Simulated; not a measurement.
**Sb3C5: what a guessed cell relaxes into**

Where does this trial cell of Sb3C5 go when cell and atoms are let free?

Program: an electronic-structure code. Level of theory: DFT PBE, scalar-relativistic, plane waves, PAW. These are calculated values, not measurements.

1 further run of the same task is left out (it didn't finish).

## 1. The system as given

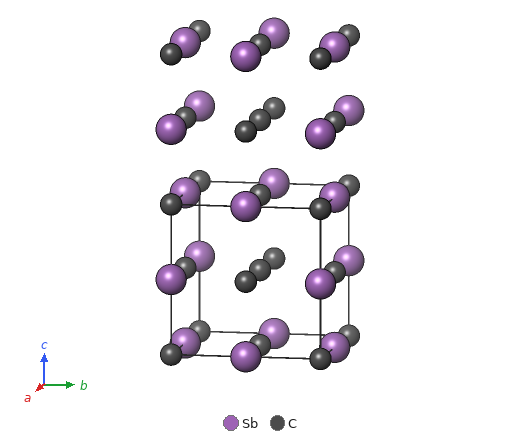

Start, viewed slightly off an axis; antimony purple, carbon dark grey. 1×1×2 cells are drawn. Atoms on the faces are drawn again on the opposite ones.

As a file:

```cif
data_structure
_symmetry_space_group_name_H-M 'P 1'
_symmetry_Int_Tables_number 1
_cell_length_a 5.6584
_cell_length_b 5.6584
_cell_length_c 5.6584
_cell_angle_alpha 90.000
_cell_angle_beta 90.000
_cell_angle_gamma 90.000
_cell_volume 181.16
loop_
_atom_site_label
_atom_site_type_symbol
_atom_site_fract_x
_atom_site_fract_y
_atom_site_fract_z
_atom_site_occupancy
Sb1 Sb 0.50000 0.00000 0.00000 1
Sb2 Sb 0.00000 0.50000 0.00000 1
Sb3 Sb 0.00000 0.00000 0.50000 1
C1 C 0.00000 0.50000 0.50000 1
C2 C 0.50000 0.00000 0.50000 1
C3 C 0.50000 0.50000 0.00000 1
C4 C 0.00000 0.00000 0.00000 1
C5 C 0.50000 0.50000 0.50000 1
```

Recipe of the guess: random cell by space group and Wyckoff sites (Pm-3m, No. 221). The dimensions are guesses.

## 2. The guess as it stands, on a coarse mesh

Input file input.yaml:

```yaml
crystal:
  lattice:
    - [5.65836748, 0.0, 0.0]
    - [0.0, 5.65836748, 0.0]
    - [0.0, 0.0, 5.65836748]
  atoms:
    - { symbol: Sb, position: [0.5, 0.0, 0.0] }
    - { symbol: Sb, position: [0.0, 0.5, 0.0] }
    - { symbol: Sb, position: [0.0, 0.0, 0.5] }
    - { symbol: C, position: [0.0, 0.5, 0.5] }
    - { symbol: C, position: [0.5, 0.0, 0.5] }
    - { symbol: C, position: [0.5, 0.5, 0.0] }
    - { symbol: C, position: [0.0, 0.0, 0.0] }
    - { symbol: C, position: [0.5, 0.5, 0.5] }
basis:
  ecutwfc: 420
kpoints:
  mp_grid: { grid: [4, 4, 4] }
hamiltonian:
  xc: pbe
scf:
  occupations: { method: gaussian, width: 0.1 }
  lower_state_search: "off"
output:
  forces: true
  stress: true
  eigenvalues: true
```

Run with:

```console
$ dft run input.yaml --threads 1 --pin off --max-ram 2048MiB --backend cpu --events-out ev --progress --plain --runs-dir out
```

Log (excerpt; [...] marks lines left out):

```text
Warning: RAYON_NUM_THREADS=1 ignored (pool sized by the plan → 1); use --threads N
[...]
Pseudopotentials: kind: paw
Pseudopotential: Sb, paw, valence charge 15, recommended cutoff 420 eV (normal), Sb.paw
Pseudopotential: C, paw, valence charge 4, recommended cutoff 420 eV (normal), C.paw
Functional definition: PBE
[...]
Crystal: 8 atoms, lattice volume = 181.165 Å³
Basis set: ecut = 420 eV, 3575 PW (Γ), exchange–correlation on 80×80×80 points (8 copies of the dense FFT grid, shifted against one another)
Bands: 41, of which v1, the nominal top of the filled ones, is band 33 counted from 1 (32 counted from 0)
Symmetry: 48 space group operations
Space group: Pm-3m (ITA 221), of the structure as read, at distance tolerance 5.7e-5 Å
[...]
Entropy (-TS):   -0.045469 eV (-5.684 meV/atom)
Fermi energy:    4.923458 eV
[...]
--- Forces (eV/Å), atoms counted from 1 ---
  atom   1  Sb     0.00000000    -0.00000000    -0.00000000
  atom   2  Sb     0.00000000     0.00000000     0.00000000
  atom   3  Sb     0.00000000    -0.00000000     0.00000000
  atom   4  C      0.00000000    -0.00000000     0.00000000
  atom   5  C      0.00000000    -0.00000000     0.00000000
  atom   6  C      0.00000000    -0.00000000     0.00000000
  atom   7  C     -0.00000000     0.00000000    -0.00000000
  atom   8  C     -0.00000000     0.00000000    -0.00000000
[...]
--- Stress (GPa, compression-positive) ---
      -20.781952      -0.000000       0.000000
        0.000000     -20.781952       0.000000
        0.000000       0.000000     -20.781952
  P = ⅓ Tr σ = -20.7820 GPa (-207.820 kbar)
--- Band table (eV; the first three rows and the last of 10) ---
[...]
```

Wall time 2.7 s (1 thread of Intel Xeon 6975P-C (Granite Rapids), shared host); peak memory 0.43 GiB.

The probe gives pressure -20.8 GPa, largest force 0.00 eV/Å, gap on this mesh none (metal). A cheap, loose relaxation comes first.

[end of part 1 of 3]
